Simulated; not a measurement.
**Nudged elastic band, with input and output: SiPH$_{7}$O**

- system: SiPH$_{7}$O
- method: RKS PBE0-D4/def2-SVP

It belongs to a series of runs on one base structure; here: band between the two ends.

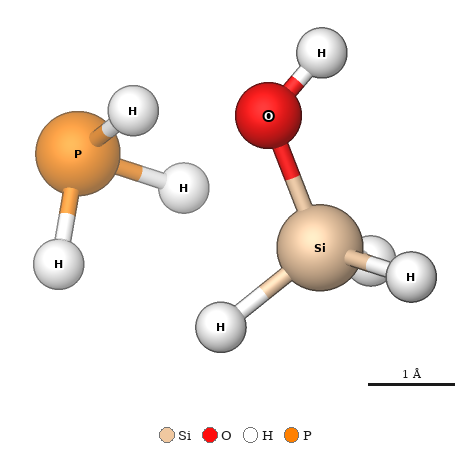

The structure as given in the input (ball-and-stick view, seen at a tilt). Bond lengths as drawn: H–O 0.96 Å, H–P 1.43 Å, H–Si 1.49 to 1.50 Å and O–Si 1.67 Å.

### Input file
```yaml
crystal:
  periodic: [false, false, false]
  atoms:
    - { symbol: Si, position_ang: [-0.255672, 0.345833, -0.003054] }
    - { symbol: O, position_ang: [-0.13442, 0.295711, 1.662193] }
    - { symbol: H, position_ang: [-0.953442, 0.193614, 2.155628] }
    - { symbol: H, position_ang: [1.134004, 0.473225, -0.516857] }
    - { symbol: H, position_ang: [-1.069137, 1.517736, -0.455123] }
    - { symbol: H, position_ang: [-0.892591, -0.891502, -0.55413] }
    - { symbol: P, position_ang: [1.823421, -2.990967, 1.34238] }
    - { symbol: H, position_ang: [0.722451, -3.35828, 0.506527] }
    - { symbol: H, position_ang: [2.480468, -2.275542, 0.293308] }
    - { symbol: H, position_ang: [1.166417, -1.821328, 1.832228] }
basis:
  gaussian: { orbitals: def2-SVP }
hamiltonian:
  xc: pbe0
  dispersion: d4
neb:
  order_check: false
  images: 5
  f_tol: 0.05
  max_iterations: 60
  final_atoms:
    - { symbol: Si, position_ang: [0.39408071, -0.23504045, -0.45220944] }
    - { symbol: O, position_ang: [-0.64073117, -0.34765699, 2.35730877] }
    - { symbol: H, position_ang: [-0.99258253, -1.2006828, 2.63531857] }
    - { symbol: H, position_ang: [0.96976159, -0.19815584, -1.83485861] }
    - { symbol: H, position_ang: [0.53320046, 1.12999719, 0.12910247] }
    - { symbol: H, position_ang: [-1.04087849, -0.62197977, -0.55682805] }
    - { symbol: P, position_ang: [1.56242985, -1.73286038, 0.80741674] }
    - { symbol: H, position_ang: [0.60908548, -2.78127583, 0.63128219] }
    - { symbol: H, position_ang: [2.40475575, -2.21153432, -0.24152445] }
    - { symbol: H, position_ang: [0.22237735, -0.31231081, 2.78809181] }
  initial_path:
    images:
      - { positions_ang: [[-0.255672, 0.345833, -0.003054], [-0.13442, 0.295711, 1.662193], [-0.953442, 0.193614, 2.155628], [1.134004, 0.473225, -0.516857], [-1.069137, 1.517736, -0.455123], [-0.892591, -0.891502, -0.55413], [1.823421, -2.990967, 1.34238], [0.722451, -3.35828, 0.506527], [2.480468, -2.275542, 0.293308], [1.166417, -1.821328, 1.832228]] }
      - { positions_ang: [[-0.16845925, 0.23320564, 0.00032844], [-0.09049592, 0.19284975, 1.78711808], [-0.94051295, 0.03102737, 2.22619645], [1.21760487, 0.31799577, -0.50233454], [-0.93777041, 1.41414541, -0.45999079], [-0.82315444, -0.98623202, -0.5341561], [1.64541433, -2.65085468, 1.15301682], [0.64466094, -3.28415868, 0.5510289], [2.47444141, -2.22019193, 0.19093695], [0.99977042, -1.55928665, 1.85095579]] }
      - { positions_ang: [[-0.0812465, 0.12057828, 0.00371088], [-0.04657183, 0.0899885, 1.91204316], [-0.92758389, -0.13155925, 2.2967649], [1.30120574, 0.16276655, -0.48781208], [-0.80640381, 1.31055483, -0.46485857], [-0.75371788, -1.08096204, -0.51418219], [1.46740765, -2.31074236, 0.96365363], [0.56687087, -3.21003736, 0.59553079], [2.46841482, -2.16484186, 0.0885659], [0.83312384, -1.29724529, 1.86968359]] }
      - { positions_ang: [[0.00596624, 0.00795091, 0.00709332], [-0.00264775, -0.01287274, 2.03696824], [-0.91465484, -0.29414588, 2.36733335], [1.3848066, 0.00753732, -0.47328962], [-0.67503722, 1.20696424, -0.46972636], [-0.68428133, -1.17569205, -0.49420829], [1.28940098, -1.97063003, 0.77429045], [0.48908081, -3.13591603, 0.64003269], [2.46238823, -2.10949179, -0.01380516], [0.66647727, -1.03520394, 1.88841138]] }
      - { positions_ang: [[0.13533773, -0.07304621, -0.1460076], [-0.21534222, -0.12446749, 2.14374841], [-0.94063074, -0.59632485, 2.45666176], [1.24645827, -0.06102707, -0.92714595], [-0.27229133, 1.18130856, -0.27011675], [-0.80314705, -0.99112129, -0.51508154], [1.38041061, -1.89137348, 0.78533255], [0.52908237, -3.01770263, 0.63711585], [2.4431774, -2.14350596, -0.08971159], [0.51844396, -0.79423956, 2.18830486]] }
      - { positions_ang: [[0.26470922, -0.15404333, -0.29910852], [-0.4280367, -0.23606224, 2.25052859], [-0.96660664, -0.89850383, 2.54599016], [1.10810993, -0.12959146, -1.38100228], [0.13045457, 1.15565288, -0.07050714], [-0.92201277, -0.80655053, -0.53595479], [1.47142023, -1.81211693, 0.79637464], [0.56908392, -2.89948923, 0.63419902], [2.42396658, -2.17752014, -0.16561802], [0.37041066, -0.55327519, 2.48819833]] }
      - { positions_ang: [[0.39408071, -0.23504045, -0.45220944], [-0.64073117, -0.34765699, 2.35730877], [-0.99258253, -1.2006828, 2.63531857], [0.96976159, -0.19815584, -1.83485861], [0.53320046, 1.12999719, 0.12910247], [-1.04087849, -0.62197977, -0.55682805], [1.56242985, -1.73286038, 0.80741674], [0.60908548, -2.78127583, 0.63128219], [2.40475575, -2.21153432, -0.24152445], [0.22237735, -0.31231081, 2.78809181]] }
```

Command:
```bash
dft run input.yaml --threads 2 --pin off --max-ram 3072MiB --backend cpu --events-out ev --progress --plain --runs-dir out
```

### The program's output
```
Engine: dft, aarch64-unknown-linux-gnu
Functional definition: PBE0
  parameter a = 0.25
  parameter kappa = 0.804
  parameter beta = 0.06672455060314922
  exchange = (1 - a)*pbe_x(kappa = kappa, mu = beta*pi^2/3) + a*exact_x
  correlation = pbe_c(beta = beta)
877 factors; integrals over basis functions are off by at most 4.0e-4 eV
mean field evaluation 1: about -19308.0558 eV, gradient 4.4e1 eV
mean field evaluation 2: about -19302.3842 eV, gradient 7.0e1 eV
mean field evaluation 4: about -19311.4298 eV, gradient 9.9e-1 eV
mean field evaluation 8: about -19311.4331 eV, gradient 7.3e-3 eV
mean field -19311.43308596 eV, -709.6820761495 hartree, gradient 4.6e-5 eV, S^2 0.000000; 0 other end points of the search recorded, 0 dependent functions left out
the calculation of the forces begins
reference -19311.43311223 eV, -709.6820771151 hartree; 22, 22 occupied and 63, 63 virtual orbitals, 877 factors
879 factors; integrals over basis functions are off by at most 1.0e-3 eV
mean field evaluation 16: about -19310.9871 eV, gradient 2.9e0 eV
mean field -19311.00798984 eV, -709.6664541553 hartree, gradient 1.8e-5 eV, S^2 0.000000; 0 other end points of the search recorded, 0 dependent functions left out
[... from here on the field's lines of each further geometry are left out, up to the last ...]
NEB iter   1: max|band force component| = 5.282e0 eV/Å  barrier→ = 3.6338 eV  barrier← = 3.2333 eV  Δτ_max = 0.2000 Å  (159 SCF iters)
NEB iter   2: max|band force component| = 1.836e0 eV/Å  barrier→ = 2.9029 eV  barrier← = 2.5023 eV  Δτ_max = 0.1949 Å  (132 SCF iters)
NEB iter   3: max|band force component| = 1.206e0 eV/Å  barrier→ = 2.3732 eV  barrier← = 1.9727 eV  Δτ_max = 0.2000 Å  (131 SCF iters)
NEB iter   4: max|band force component| = 1.912e0 eV/Å  barrier→ = 2.0548 eV  barrier← = 1.6543 eV  Δτ_max = 0.1003 Å  (125 SCF iters)
NEB iter   5: max|band force component| = 9.993e-1 eV/Å  barrier→ = 1.7623 eV  barrier← = 1.3618 eV  Δτ_max = 0.1001 Å  (117 SCF iters)
NEB iter   6: max|band force component| = 5.023e-1 eV/Å  barrier→ = 1.7891 eV  barrier← = 1.3886 eV  Δτ_max = 0.1002 Å  (122 SCF iters)
NEB iter   7: max|band force component| = 9.607e-1 eV/Å  barrier→ = 1.8669 eV  barrier← = 1.4664 eV  CI = image 2  Δτ_max = 0.2000 Å  (124 SCF iters)
NEB iter   8: max|band force component| = 1.289e0 eV/Å  barrier→ = 2.1204 eV  barrier← = 1.7199 eV  CI = image 2  Δτ_max = 0.0989 Å  (128 SCF iters)
NEB iter   9: max|band force component| = 1.128e0 eV/Å  barrier→ = 2.0342 eV  barrier← = 1.6337 eV  CI = image 2  Δτ_max = 0.0737 Å  (119 SCF iters)
NEB iter  10: max|band force component| = 6.811e-1 eV/Å  barrier→ = 2.0073 eV  barrier← = 1.6068 eV  CI = image 2  Δτ_max = 0.0535 Å  (120 SCF iters)
NEB iter  11: max|band force component| = 5.544e-1 eV/Å  barrier→ = 1.9818 eV  barrier← = 1.5813 eV  CI = image 2  Δτ_max = 0.0986 Å  (114 SCF iters)
NEB iter  12: max|band force component| = 3.991e-1 eV/Å  barrier→ = 1.9501 eV  barrier← = 1.5496 eV  CI = image 2  Δτ_max = 0.1001 Å  (115 SCF iters)
NEB iter  13: max|band force component| = 1.445e-1 eV/Å  barrier→ = 1.9339 eV  barrier← = 1.5334 eV  CI = image 2  Δτ_max = 0.1976 Å  (117 SCF iters)
NEB iter  14: max|band force component| = 2.265e-1 eV/Å  barrier→ = 1.9274 eV  barrier← = 1.5269 eV  CI = image 2  Δτ_max = 0.1003 Å  (119 SCF iters)
NEB iter  15: max|band force component| = 5.117e-1 eV/Å  barrier→ = 1.9241 eV  barrier← = 1.5235 eV  CI = image 2  Δτ_max = 0.0502 Å  (119 SCF iters)
NEB iter  16: max|band force component| = 3.477e-1 eV/Å  barrier→ = 1.9218 eV  barrier← = 1.5212 eV  CI = image 2  Δτ_max = 0.0520 Å  (113 SCF iters)
NEB iter  17: max|band force component| = 3.729e-1 eV/Å  barrier→ = 1.9206 eV  barrier← = 1.5201 eV  CI = image 2  Δτ_max = 0.0251 Å  (113 SCF iters)
NEB iter  18: max|band force component| = 1.552e-1 eV/Å  barrier→ = 1.9200 eV  barrier← = 1.5195 eV  CI = image 2  Δτ_max = 0.0502 Å  (113 SCF iters)
NEB iter  19: max|band force component| = 8.011e-2 eV/Å  barrier→ = 1.9193 eV  barrier← = 1.5188 eV  CI = image 2  Δτ_max = 0.0501 Å  (112 SCF iters)
NEB iter  20: max|band force component| = 1.776e-1 eV/Å  barrier→ = 1.9187 eV  barrier← = 1.5182 eV  CI = image 2  Δτ_max = 0.0250 Å  (112 SCF iters)
NEB iter  21: max|band force component| = 9.850e-2 eV/Å  barrier→ = 1.9183 eV  barrier← = 1.5178 eV  CI = image 2  Δτ_max = 0.0250 Å  (113 SCF iters)
NEB iter  22: max|band force component| = 8.192e-2 eV/Å  barrier→ = 1.9179 eV  barrier← = 1.5174 eV  CI = image 2  Δτ_max = 0.0250 Å  (111 SCF iters)
NEB iter  23: max|band force component| = 5.017e-2 eV/Å  barrier→ = 1.9178 eV  barrier← = 1.5172 eV  CI = image 2  Δτ_max = 0.0250 Å  (109 SCF iters)
the calculation of the forces begins
reference -19311.01512588 eV, -709.6667163998 hartree; 22, 22 occupied and 63, 63 virtual orbitals, 880 factors
879 factors; integrals over basis functions are off by at most 1.0e-3 eV
mean field evaluation 800: about -19307.2155 eV, gradient 3.5e1 eV
mean field -19309.48561769 eV, -709.6105080106 hartree, gradient 1.8e-5 eV, S^2 0.000000; 1 other end points of the search recorded, 0 dependent functions left out
the calculation of the forces begins
reference -19309.48564243 eV, -709.6105089198 hartree; 22, 22 occupied and 63, 63 virtual orbitals, 879 factors
NEB iter  24: max|band force component| = 4.944e-2 eV/Å  barrier→ = 1.9177 eV  barrier← = 1.5171 eV  CI = image 2  Δτ_max = 0.0000 Å  (227 SCF iters)
```

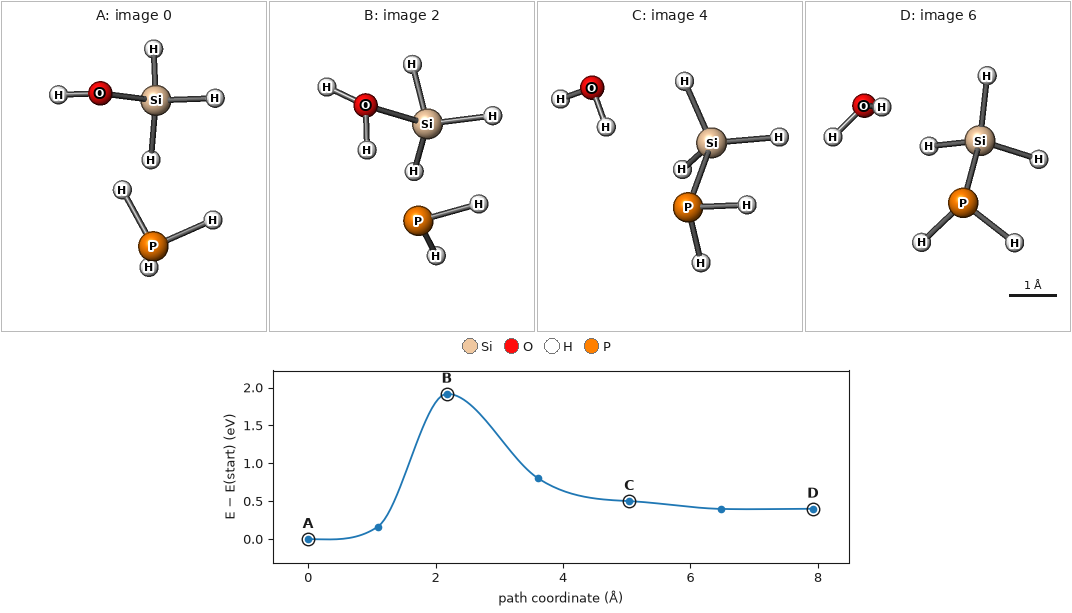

Images of the last band (counted from 0; ball-and-stick, seen at a tilt) above the energy along the path; the line is a cubic interpolation that uses the forces. The highest image is number 2, 1.918 eV above the start and 1.517 eV above the end (the climbing image); the end lies 0.401 eV above the start. The path is 7.93 Å long. The band converged in 24 iterations.

```
Total energy: -19309.64619607 eV, -709.6164091573 hartree
Atom 0 at     0.017491    -0.210720    -0.004320 Å, force    -0.001486     0.009421     0.001046 eV/Å
Atom 1 at     0.074628    -0.035893     1.845209 Å, force     0.005080    -0.030972     0.001543 eV/Å
Atom 2 at    -0.689346     0.295335     2.349713 Å, force    -0.001398     0.001783     0.000866 eV/Å
Atom 3 at     1.244950     0.083025    -0.788170 Å, force    -0.000965    -0.003456    -0.001549 eV/Å
Atom 4 at    -0.757700     1.087701    -0.060605 Å, force    -0.000128     0.002390    -0.001679 eV/Å
Atom 5 at    -0.942260    -1.192855    -0.577983 Å, force     0.002908     0.000138     0.006170 eV/Å
Atom 6 at     1.357739    -2.450496     1.102094 Å, force     0.003042    -0.006656     0.010129 eV/Å
Atom 7 at     0.750890    -3.082543    -0.016399 Å, force    -0.000251    -0.001327    -0.006394 eV/Å
Atom 8 at     2.513597    -1.980669     0.419231 Å, force    -0.000371     0.001636    -0.000914 eV/Å
Atom 9 at     0.451509    -1.024385     1.994330 Å, force    -0.006432     0.027045    -0.009218 eV/Å
Dipole moment:    -0.446452     0.464999     0.249446 e Å
this run last wrote the band of iteration 24 to [file]
```

### The last band as extended XYZ (Å, eV, eV/Å)
```
10
Properties=species:S:1:pos:R:3:forces:R:3 image=0 energy=-19311.56383
Si   -0.2557    0.3458   -0.0031   -0.0041  -0.0064   0.0114
O    -0.1344    0.2957    1.6622   -0.0017   0.0013  -0.0075
H    -0.9534    0.1936    2.1556    0.0037   0.0006  -0.0044
H     1.1340    0.4732   -0.5169   -0.0021   0.0018   0.0006
H    -1.0691    1.5177   -0.4551    0.0020   0.0049  -0.0002
H    -0.8926   -0.8915   -0.5541    0.0012  -0.0015  -0.0002
P     1.8234   -2.9910    1.3424   -0.0065   0.0072  -0.0295
H     0.7225   -3.3583    0.5065    0.0194   0.0083   0.0132
H     2.4805   -2.2755    0.2933   -0.0107  -0.0141   0.0166
H     1.1664   -1.8213    1.8322   -0.0012  -0.0021   0.0000
10
Properties=species:S:1:pos:R:3:forces:R:3 image=1 energy=-19311.40191
Si   -0.1727    0.0805    0.0436   -0.1343   0.1964   0.0147
O     0.0140    0.1306    1.7121   -0.0126   0.1189  -0.0665
H    -0.7592    0.3403    2.2444   -0.0418   0.0403  -0.0797
H     1.1711    0.1164   -0.5985   -0.0469   0.0124   0.1266
H    -0.9412    1.2960   -0.3289   -0.1127   0.1467  -0.1838
H    -0.9228   -1.1177   -0.4508    0.0068   0.0571   0.0891
P     1.5793   -2.7647    1.2507    0.1408  -0.2187   0.1074
H     0.7425   -2.9969    0.1144   -0.0265   0.0534   0.0880
H     2.4863   -1.9459    0.5100   -0.0245   0.0100   0.0564
H     0.8242   -1.6502    1.7660    0.2517  -0.4166  -0.1522
10
Properties=species:S:1:pos:R:3:forces:R:3 image=2 energy=-19309.64617
Si    0.0175   -0.2107   -0.0043   -0.0015   0.0094   0.0010
O     0.0746   -0.0359    1.8452    0.0051  -0.0310   0.0015
H    -0.6893    0.2953    2.3497   -0.0014   0.0018   0.0009
H     1.2450    0.0830   -0.7882   -0.0010  -0.0035  -0.0015
H    -0.7577    1.0877   -0.0606   -0.0001   0.0024  -0.0017
H    -0.9423   -1.1929   -0.5780    0.0029   0.0001   0.0062
P     1.3577   -2.4505    1.1021    0.0030  -0.0067   0.0101
H     0.7509   -3.0825   -0.0164   -0.0003  -0.0013  -0.0064
H     2.5136   -1.9807    0.4192   -0.0004   0.0016  -0.0009
H     0.4515   -1.0244    1.9943   -0.0064   0.0270  -0.0092
10
Properties=species:S:1:pos:R:3:forces:R:3 image=3 energy=-19310.76117
Si    0.1239   -0.4790   -0.3458    0.0616  -0.1797  -0.1804
O     0.2587    0.1654    2.4983    0.1472   0.1187   0.3682
H    -0.6896    0.3183    2.4329   -0.0261   0.0221   0.0524
H     1.2443    0.1277   -1.1145   -0.0173   0.0115  -0.2187
H    -0.6551    0.6637    0.2148    0.0515  -0.2237   0.1621
H    -0.8662   -1.2044   -1.1935    0.0473  -0.0034  -0.3143
P     1.0495   -2.2026    0.8878   -0.1631   0.1298  -0.1582
H     0.8238   -3.1690   -0.1332    0.0428  -0.0326  -0.0407
H     2.3988   -1.9305    0.5087   -0.0868   0.0386   0.0377
H     0.3335   -0.8012    2.5076   -0.0570   0.1188   0.2920
10
Properties=species:S:1:pos:R:3:forces:R:3 image=4 energy=-19311.06249
Si    0.2665   -0.4598   -0.6069   -0.0085  -0.0011   0.0093
O    -0.1617    0.1732    2.9051    0.0116   0.0195   0.0218
H    -1.0816   -0.1099    2.8775   -0.0057  -0.0172   0.0017
H     1.1777   -0.1120   -1.7382   -0.0100  -0.0298  -0.0309
H    -0.0238    0.7537    0.2037    0.0416   0.0018  -0.0119
H    -1.0104   -1.0107   -1.1543   -0.0176   0.0100   0.0134
P     1.1371   -2.0609    0.7567   -0.0083   0.0004  -0.0009
H     0.9002   -3.1455   -0.1387    0.0197   0.0054  -0.0320
H     2.4940   -1.8835    0.3543    0.0006   0.0218   0.0309
H     0.3235   -0.6562    2.8039   -0.0233  -0.0108  -0.0014
10
Properties=species:S:1:pos:R:3:forces:R:3 image=5 energy=-19311.16528
Si    0.3245   -0.3630   -0.4544    0.0005  -0.0024   0.0061
O    -0.5101   -0.0209    2.6127   -0.0086  -0.0185  -0.0060
H    -1.2739   -0.5995    2.7135   -0.0090   0.0031  -0.0110
H     0.7932   -0.4026   -1.8753   -0.0057  -0.0106  -0.0043
H     0.6266    0.9776    0.1149    0.0133  -0.0058  -0.0100
H    -1.1396   -0.6485   -0.4432    0.0001   0.0199   0.0393
P     1.3545   -1.9731    0.7789    0.0061   0.0077  -0.0061
H     0.9724   -3.0436   -0.0851    0.0051  -0.0017  -0.0017
H     2.6397   -1.8098    0.1805    0.0047   0.0032  -0.0003
H     0.2343   -0.6279    2.7206   -0.0066   0.0052  -0.0060
10
Properties=species:S:1:pos:R:3:forces:R:3 image=6 energy=-19311.16330
Si    0.3941   -0.2350   -0.4522    0.0001  -0.0035   0.0002
O    -0.6407   -0.3477    2.3573    0.0043   0.0047   0.0048
H    -0.9926   -1.2007    2.6353   -0.0018  -0.0062  -0.0031
H     0.9698   -0.1982   -1.8349   -0.0005  -0.0004  -0.0024
H     0.5332    1.1300    0.1291    0.0018   0.0009  -0.0004
H    -1.0409   -0.6220   -0.5568    0.0006  -0.0013   0.0015
P     1.5624   -1.7329    0.8074   -0.0128  -0.0091   0.0050
H     0.6091   -2.7813    0.6313   -0.0047   0.0081   0.0044
H     2.4048   -2.2115   -0.2415    0.0135   0.0057  -0.0073
H     0.2224   -0.3123    2.7881   -0.0006   0.0010  -0.0027
```

### Summary

| quantity | value |
| --- | --- |
| outcome | converged |
| highest image above the start | 1.918 eV |
| highest image above the end | 1.517 eV |
| hardware | 2 threads of Arm Neoverse V1, 24 GiB of memory available, shared host |
| wall time | 3.1 min (CPU time 5.9 min) |
| peak memory | 0.16 GiB |

Whether the highest image is a saddle point, and of what order, was not checked.
